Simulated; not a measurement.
# NbB2/AlN/Cd: conductance for both polarities, part 6 of 7

Aim: does the conductance of NbB2/AlN/Cd change when the barrier's polarity is reversed? The lower electrode is NbB2 AlB2(0001), the upper one Cd hcp(0001); the barrier is AlN wurtzite(0001) (whole bilayers). In the first transport cell, after relaxation, the nearest pair of electrode and barrier is Nb–N at 2.61 Å, at a slant, at the lower face and Cd–Al at 3.12 Å, at a slant, at the upper one. All share a net of side 3.12 Å, which strains the lower electrode by +0.3 %, the upper one by +3.0 % and the barrier by -0.3 %, against typed lattice constants near PBE's. The first steps treat the bulk electrodes alone.

PBE DFT, plane waves, PAW files (the session's first sound run).

So far, transmission at the Fermi level (a spin, zone mean): step 5 (the open system: T(E), polarity N face on the lower electrode, gap between the …) 7.7e-4; step 6 (conductance, polarity N face on the lower electrode, gap between the electrodes …) 7.7e-4. Also channels of the lower lead: step 5 1.33; step 6 1.32.

### Step 8. T(E) of the junction, polarity Al face on the lower electrode, gap between the electrodes 13.06 Å

This step: PBE DFT, plane waves, PAW files; ballistic transmission by layer matching between semi-infinite leads.

System of this step: NbB2/AlN/Cd. The cell holds 35 atoms: 6 Nb, 10 B, 4 Al, 4 N and 11 Cd. Cell: a = 3.120 Å, b = 3.120 Å, c = 70.226 Å, α = 90.0°, β = 90.0°, γ = 120.0°. Regions: left electrode, 16 atoms (6 Nb and 10 B); barrier, 8 atoms (4 Al and 4 N); right electrode, 11 atoms (11 Cd). Vacuum lies along c.

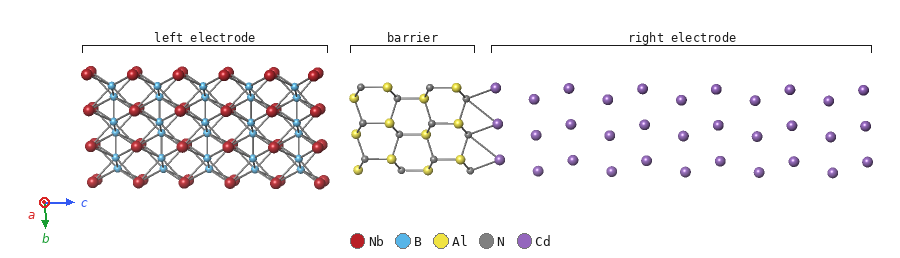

The cell of this step (niobium red, boron blue, aluminium yellow, nitrogen grey, cadmium purple). 1×3×1 cells are drawn. Some periodic images of atoms are drawn too.

A wide window again for the changed junction, to set beside the first polarity.

File input.yaml:

```yaml
crystal:
  lattice:
    - [3.12, 0.0, 0.0]
    - [-1.56, 2.7019992598, 0.0]
    - [0.0, 0.0, 70.2261703184]
  atoms:
    - { symbol: Nb, position: [0.0, 0.0, 0.0996779401] }
    - { symbol: B, position: [0.33333333, 0.66666667, 0.1233221173] }
    - { symbol: B, position: [0.66666667, 0.33333333, 0.1233221173] }
    - { symbol: Nb, position: [0.0, 0.0, 0.1469662945] }
    - { symbol: B, position: [0.33333333, 0.66666667, 0.1706104716] }
    - { symbol: B, position: [0.66666667, 0.33333333, 0.1706104716] }
    - { symbol: Nb, position: [0.0, 0.0, 0.1942546488] }
    - { symbol: B, position: [0.33333333, 0.66666667, 0.217898826] }
    - { symbol: B, position: [0.66666667, 0.33333333, 0.217898826] }
    - { symbol: Nb, position: [0.0, 0.0, 0.2415430031] }
    - { symbol: B, position: [0.33333333, 0.66666667, 0.2651871803] }
    - { symbol: B, position: [0.66666667, 0.33333333, 0.2651871803] }
    - { symbol: Nb, position: [0.0, 0.0, 0.2888313575] }
    - { symbol: B, position: [0.33333333, 0.66666667, 0.3124755346] }
    - { symbol: B, position: [0.66666667, 0.33333333, 0.3124755346] }
    - { symbol: Nb, position: [0.0, 0.0, 0.3341603584] }
    - { symbol: Al, position: [0.33333333, 0.66666667, 0.371766803] }
    - { symbol: "N", position: [0.66666667, 0.33333333, 0.3807685526] }
    - { symbol: Al, position: [0.66666667, 0.33333333, 0.4083514356] }
    - { symbol: "N", position: [0.33333333, 0.66666667, 0.4164835821] }
    - { symbol: Al, position: [0.33333333, 0.66666667, 0.4440265357] }
    - { symbol: "N", position: [0.66666667, 0.33333333, 0.4520202434] }
    - { symbol: Al, position: [0.66666667, 0.33333333, 0.4795906574] }
    - { symbol: "N", position: [0.33333333, 0.66666667, 0.4877417004] }
    - { symbol: Cd, position: [0.66666667, 0.33333333, 0.520181704] }
    - { symbol: Cd, position: [0.33333333, 0.66666667, 0.5577734059] }
    - { symbol: Cd, position: [0.66666667, 0.33333333, 0.5958343675] }
    - { symbol: Cd, position: [0.33333333, 0.66666667, 0.633895329] }
    - { symbol: Cd, position: [0.66666667, 0.33333333, 0.6719562906] }
    - { symbol: Cd, position: [0.33333333, 0.66666667, 0.7100172521] }
    - { symbol: Cd, position: [0.66666667, 0.33333333, 0.7480782137] }
    - { symbol: Cd, position: [0.33333333, 0.66666667, 0.7861391752] }
    - { symbol: Cd, position: [0.66666667, 0.33333333, 0.8242001368] }
    - { symbol: Cd, position: [0.33333333, 0.66666667, 0.8622610983] }
    - { symbol: Cd, position: [0.66666667, 0.33333333, 0.9003220599] }
kpoints:
  mp_grid: { grid: [12, 12, 1] }
scf:
  occupations: { method: fermi_dirac, width: 0.1 }
  max_iter: 150
hamiltonian:
  xc: pbe
output:
  transmission:
    kmesh: [12, 12]
    e_range: [-2, 3]
    de: 0.1
    leads: [[6, 9], [29, 31]]
  dos: { projected: true, e_range: [-6, 5], de: 0.05 }
  write_potential: true
  write_density: true
  volumetric_format: npy
```

Started as:

```bash
> dft run input.yaml --threads 4 --pin off --max-ram 10240MiB --backend cpu --events-out ev --progress --plain --runs-dir out
```

Numbers of over 12 decimals in the logs are rounded to 6 here.

Log:

```text
[...]
Crystal: 35 atoms, lattice volume = 592.023 Å³
Basis set: ecut = 420 eV, 11503 PW (Γ)
Bands: 216, of which v1, the nominal top of the filled ones, is band 180 counted from 1 (179 counted from 0)
Symmetry: 6 space group operations
[...]
k-points: 19 of 144 (time reversal used)
[...]
SCF iter   1: F=—  HF=-123376.431299 eV  |F-HF|=—  |Δ(HF+E_count)|=         —  Δρ=8.29e-3  dr2=5.39e1  ethr=1.77e-3  ⟨swp⟩=9.3  Hψ=18471  notcnv=0  defer=56
[...]
SCF iter  10: F=-123376.172468 eV  HF=-123376.172468 eV  |F-HF|=1.84e-8  |Δ(HF+E_count)|=   7.31e-9  Δρ=1.10e-6  dr2=3.01e-8  ethr=2.78e-11  ⟨swp⟩=15.9  Hψ=14310  notcnv=0
SCF 1 converged in 10 iterations: F = -123376.172468 eV  dr2 = 3.01e-8
[...]
transmission: 106 of 1045 steps passed
transmission: 210 of 1045 steps passed
[...]
transmission: 1045 of 1045 steps passed
[...]
SCF converged after 10 iterations
Free energy (F): -123376.172468 eV
[...]
Internal energy: -123375.799761 eV  (E = F + TS)
E sigma→0 (E₀):  -123375.986115 eV
Entropy (-TS):   -0.372707 eV (-10.649 meV/atom)
Fermi energy:    11.154236 eV
[...]
--- Band table (eV; the first three rows and the last of 19) ---
  k-point 0: bands = [... 176 lower, 9.9764, 9.9764, 10.2382, 10.2859, 10.2859, 10.5316, 10.5316, 10.7315, ... 32 higher]
  k-point 1: bands = [... 176 lower, 10.0291, 10.0648, 10.1953, 10.2236, 10.4437, 10.5146, 10.6251, 10.8944, ... 32 higher]
  k-point 2: bands = [... 176 lower, 9.9155, 10.1889, 10.5068, 10.5630, 10.6180, 10.9933, 11.0981, 11.1388, ... 32 higher]
  k-point 18: bands = [... 176 lower, 11.2599, 11.3449, 11.5200, 11.6005, 11.6016, 11.6293, 11.7236, 11.9491, ... 32 higher]
--- Transmission ---
  basis      : 73 plane waves across, 55 finite elements along
  points     : 19, standing for a mesh of 12 x 12
[...]
channels       : 1.326389e0 a spin
[...]
slowest decay  : 0.0590 /Å at (0.3333, 0.3333)
[...]
channels       : 1.006944e0 a spin
[...]
slowest decay  : 0.0153 /Å at (0.4167, 0.1667)
  junction   : crystal 0 to crystal 1, 16.71 to 46.55 Å
    transmission   : 2.818901e-3 a spin
[...]
```

It took 2.9 min on 4 threads of Arm Neoverse V2, shared host; peak memory 4.3 GiB; 11 min of CPU time.

This step gave:

```
free energy                                         : -123376.1725 eV
Fermi energy                                        : 11.15 eV
transmission at the Fermi level (a spin, zone mean) : 0.002819
channels of the lower lead                          : 1.326
channels of the upper lead                          : 1.007
potential step in the lower lead                    : 38.2 meV
potential step in the upper lead                    : 12.6 meV
```

One spin. The transmission, zone mean by energy, zero at the Fermi level:

| energy (eV) | transmission, zone mean |
| --- | --- |
| -2.00 | 0.00364 |
| -1.60 | 0.00191 |
| -1.20 | 0.0309 |
| -0.80 | 0.00315 |
| -0.50 | 6.5e-4 |
| -0.30 | 0.00922 |
| -0.10 | 0.00199 |
| 0.00 | 0.00282 |
| 0.30 | 0.00217 |
| 0.40 | 0.00929 |
| 0.70 | 0.00143 |
| 1.10 | 4.4e-4 |
| 1.50 | 2.9e-4 |
| 1.80 | 4.7e-4 |
| 2.20 | 1.2e-4 |
| 2.60 | 8.4e-4 |
| 2.90 | 0.00627 |
| 3.00 | 0.00117 |

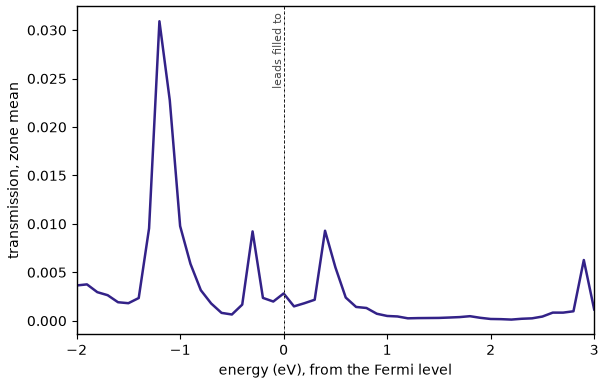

Transmission, zone mean, plotted against energy.

One spin. Table of open channels, zone mean by energy, zero at the Fermi level:

| energy (eV) | lower lead | upper lead |
| --- | --- | --- |
| -2.0000 | 0.229 | 0.924 |
| -1.8000 | 0.257 | 1.01 |
| -1.5000 | 0.312 | 1.01 |
| -1.3000 | 0.521 | 1.01 |
| -1.0000 | 0.701 | 0.799 |
| -0.8000 | 0.743 | 0.799 |
| -0.5000 | 1.08 | 0.743 |
| -0.3000 | 1.20 | 0.868 |
| 0.0000 | 1.33 | 1.01 |
| 0.2000 | 1.35 | 1.17 |
| 0.5000 | 1.88 | 0.924 |
| 0.7000 | 1.96 | 1.19 |
| 1.0000 | 1.91 | 1.22 |
| 1.2000 | 1.97 | 1.26 |
| 1.5000 | 1.95 | 1.30 |
| 1.7000 | 1.66 | 1.42 |
| 2.0000 | 1.89 | 1.42 |
| 2.2000 | 2.08 | 1.42 |
| 2.5000 | 2.08 | 1.49 |
| 2.7000 | 2.08 | 1.65 |
| 3.0000 | 1.77 | 1.51 |

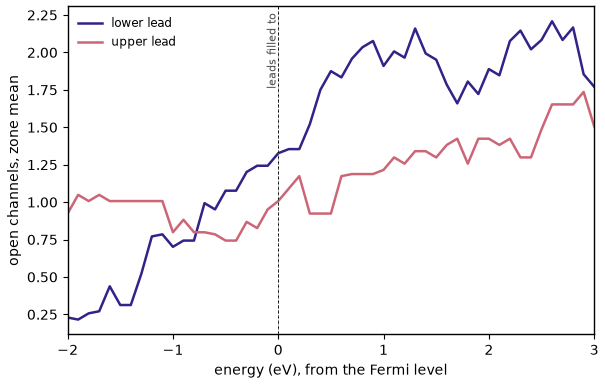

Open channels, zone mean against energy.

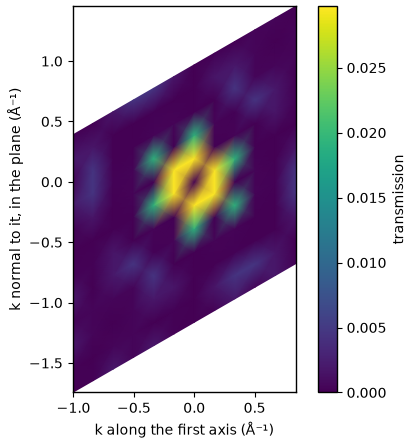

Transmission over k1 and k2. At 0.0000 eV from the Fermi level.

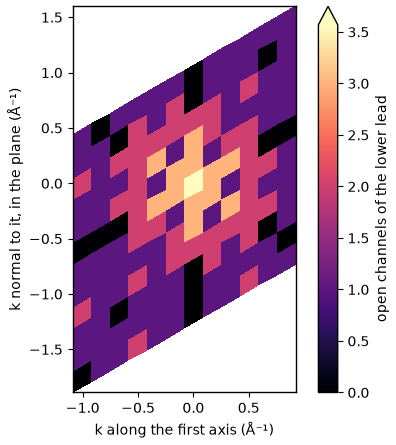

Open channels of the lower lead over k1 and k2. At 0.0000 eV from the Fermi level.

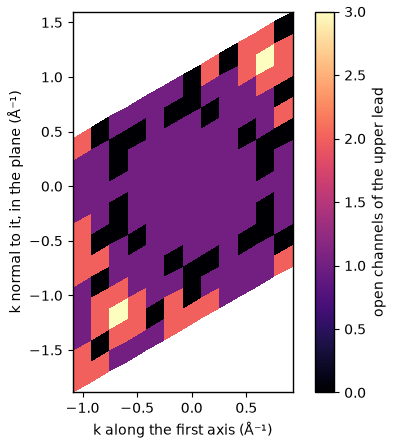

Open channels of the upper lead over k1 and k2. At 0.0000 eV from the Fermi level.

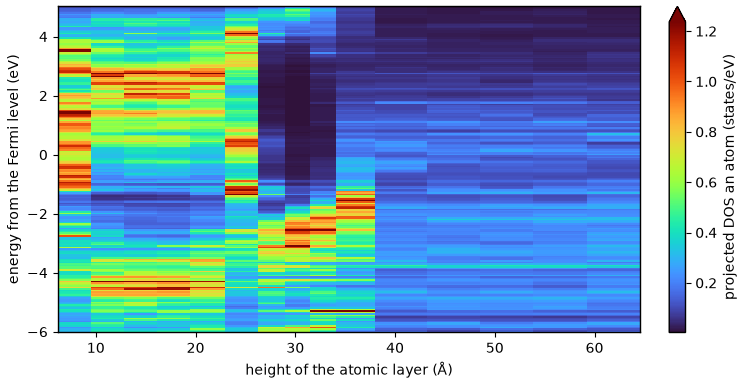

Projected DOS an atom over height of the atomic layer and energy from the Fermi level. Layers: Nb B2 Nb B2 Nb B2 Nb B2 Nb B2 Nb Al N Al N Al N Al N Cd Cd Cd Cd Cd Cd Cd Cd Cd Cd Cd; projections on atoms miss part of the total, and the computed bands can run out at the top of the range; a column is the mean of 2 neighbouring layers, the last of those left over.

At the Fermi level the transmission is 0.0028, as a zone mean for one spin on this coarse mesh. At the Fermi level the layers of this cell's barrier hold from 0.0046 to 0.15 states an eV and atom. In the worse lead the potential repeats within 38 meV, which the program flags as too much for a lead, so G carries that doubt.

### Step 9. Conductance on a fine mesh, polarity Al face on the lower electrode, gap between the electrodes 13.06 Å

The conductance of the changed junction, on the mesh and energies of the first conductance run.

Changes to input.yaml since step 8:

```diff
@@ -50,9 +50,5 @@
   transmission:
-    kmesh: [12, 12]
-    e_range: [-2, 3]
-    de: 0.1
+    kmesh: [30, 30]
+    e_range: [-0.26, 0.27]
+    de: 0.0375
     leads: [[6, 9], [29, 31]]
-  dos: { projected: true, e_range: [-6, 5], de: 0.05 }
-  write_potential: true
-  write_density: true
-  volumetric_format: npy
```

Log:

```text
[...]
Crystal: 35 atoms, lattice volume = 592.023 Å³
Basis set: ecut = 420 eV, 11503 PW (Γ)
Bands: 216, of which v1, the nominal top of the filled ones, is band 180 counted from 1 (179 counted from 0)
Symmetry: 6 space group operations
[...]
k-points: 19 of 144 (time reversal used)
[...]
SCF iter   1: F=—  HF=-123376.431299 eV  |F-HF|=—  |Δ(HF+E_count)|=         —  Δρ=8.29e-3  dr2=5.39e1  ethr=1.77e-3  ⟨swp⟩=9.3  Hψ=18471  notcnv=0  defer=56
[...]
SCF iter  10: F=-123376.172468 eV  HF=-123376.172468 eV  |F-HF|=1.84e-8  |Δ(HF+E_count)|=   7.31e-9  Δρ=1.10e-6  dr2=3.01e-8  ethr=2.78e-11  ⟨swp⟩=15.9  Hψ=14310  notcnv=0
SCF 1 converged in 10 iterations: F = -123376.172468 eV  dr2 = 3.01e-8
[...]
transmission: 480 of 4732 steps passed
transmission: 948 of 4732 steps passed
[...]
transmission: 4732 of 4732 steps passed
SCF converged after 10 iterations
Free energy (F): -123376.172468 eV
[...]
Internal energy: -123375.799761 eV  (E = F + TS)
E sigma→0 (E₀):  -123375.986115 eV
Entropy (-TS):   -0.372707 eV (-10.649 meV/atom)
Fermi energy:    11.154236 eV
[...]
--- Band table (eV; the first three rows and the last of 19) ---
  k-point 0: bands = [... 176 lower, 9.9764, 9.9764, 10.2382, 10.2859, 10.2859, 10.5316, 10.5316, 10.7315, ... 32 higher]
  k-point 1: bands = [... 176 lower, 10.0291, 10.0648, 10.1953, 10.2236, 10.4437, 10.5146, 10.6251, 10.8944, ... 32 higher]
  k-point 2: bands = [... 176 lower, 9.9155, 10.1889, 10.5068, 10.5630, 10.6180, 10.9933, 11.0981, 11.1388, ... 32 higher]
  k-point 18: bands = [... 176 lower, 11.2599, 11.3449, 11.5200, 11.6005, 11.6016, 11.6293, 11.7236, 11.9491, ... 32 higher]
--- Transmission ---
  basis      : 73 plane waves across, 52 finite elements along
  points     : 91, standing for a mesh of 30 x 30
[...]
filled         : 34.4 meV under the level at which it is neutral
    channels       : 1.318889e0 a spin
[...]
slowest decay  : 0.0573 /Å at (0.3333, 0.3333)
[...]
filled         : 10.4 meV under the level at which it is neutral
    channels       : 9.411111e-1 a spin
[...]
slowest decay  : 0.0093 /Å at (0.2000, 0.1333)
  junction   : crystal 0 to crystal 1, 16.71 to 46.55 Å
    transmission   : 2.388937e-3 a spin
[...]
resistance     : 3.2186e-1 Ω µm² beyond half of each lead's own
```

Run time: 3.6 min. Hardware: 4 threads; peak memory 3.6 GiB.

Numbers from this step:

```
transmission at the Fermi level (a spin, zone mean) : 0.002389
channels of the lower lead                          : 1.319
channels of the upper lead                          : 0.9411
ballistic conductance of the upper lead             : 8.52e14 S/m²
junction conductance                                : 3.10e12 S/m²
error estimates by source, in the log's order       : 1.8, 0, 26.9, 82.3, 13.4 %
resistance-area product beyond the leads            : 0.3219 Ω um²
```

One spin. Transmission, zone mean against energy, zero at the Fermi level:

| energy (eV) | transmission, zone mean |
| --- | --- |
| -0.260 | 0.00267 |
| -0.223 | 0.00605 |
| -0.185 | 0.00539 |
| -0.147 | 0.00194 |
| -0.110 | 0.00206 |
| -0.072 | 0.00316 |
| -0.035 | 0.00455 |
| 0.003 | 0.00239 |
| 0.040 | 0.00266 |
| 0.077 | 0.00307 |
| 0.115 | 0.00275 |
| 0.152 | 0.00192 |
| 0.190 | 0.00158 |
| 0.228 | 0.00166 |
| 0.265 | 0.00190 |

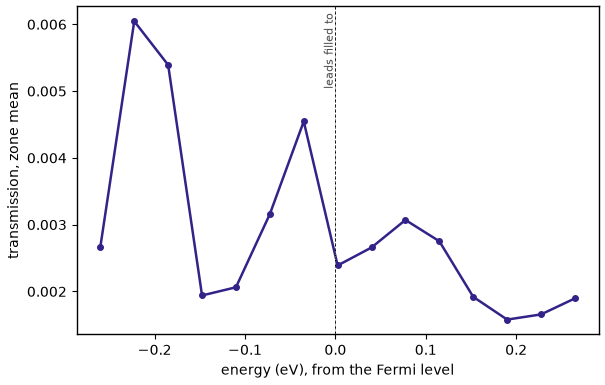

Transmission, zone mean against energy.

One spin. The open channels, zone mean by energy, zero at the Fermi level:

| energy (eV) | lower lead | upper lead |
| --- | --- | --- |
| -0.260 | 1.15 | 0.792 |
| -0.223 | 1.14 | 0.792 |
| -0.185 | 1.19 | 0.832 |
| -0.147 | 1.24 | 0.826 |
| -0.110 | 1.28 | 0.866 |
| -0.072 | 1.32 | 0.852 |
| -0.035 | 1.35 | 0.866 |
| 0.003 | 1.32 | 0.941 |
| 0.040 | 1.35 | 0.981 |
| 0.077 | 1.39 | 0.988 |
| 0.115 | 1.40 | 0.921 |
| 0.152 | 1.44 | 0.921 |
| 0.190 | 1.47 | 0.954 |
| 0.228 | 1.45 | 1.02 |
| 0.265 | 1.54 | 0.981 |

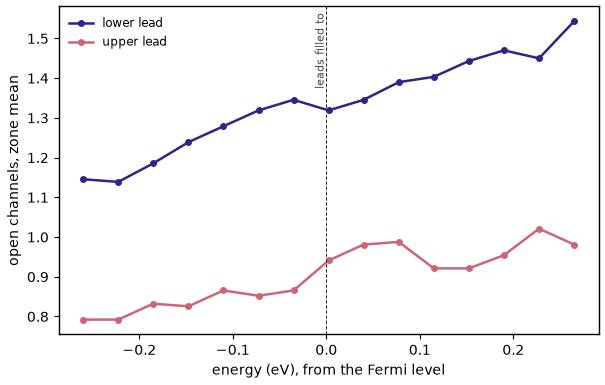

Open channels, zone mean against energy.

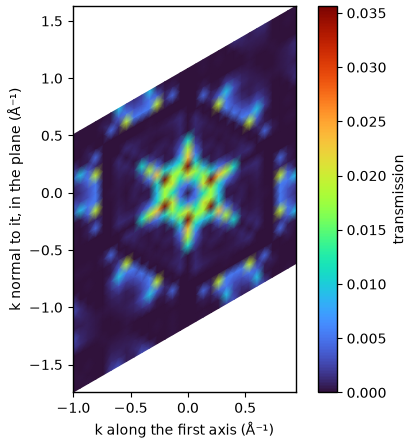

Transmission over k1 and k2. At 0.0025 eV from the Fermi level.

G = 3.1e12 S/m² (1/G = 0.323 Ω µm²), 4.7 times the step before of this kind. The largest error estimate is 82 %, from the leads' potential steps. In the worse lead the potential repeats within 38 meV, which the program flags as too much for a lead, so G carries that doubt.

### Step 10. Electroresistance

This step: Tunnel electroresistance (G_up - G_down) / G_down from the conductances of both polarities, PBE DFT, plane waves, PAW files.

No new run: the two polarities are divided.

This step gave:

| Property | Result |
| --- | --- |
| conductance, first polarity (S/m²) | 6.58e11 |
| conductance, second polarity (S/m²) | 3.10e12 |
| electroresistance | -79 % |

The two conductances carry error estimates of up to 35 % and 82 %, which the ratio inherits.

[end of part 6 of 7]

[Logs are printed without paths, hosts, clocks, repeated set-up lines and the standing remarks that a program may print on its own settings, such as how far it seeks lower states.]

[Hosts, paths, dates, database ids (printed as entryN), source tags and the programs' standing remarks are cut or masked in the printed files.]
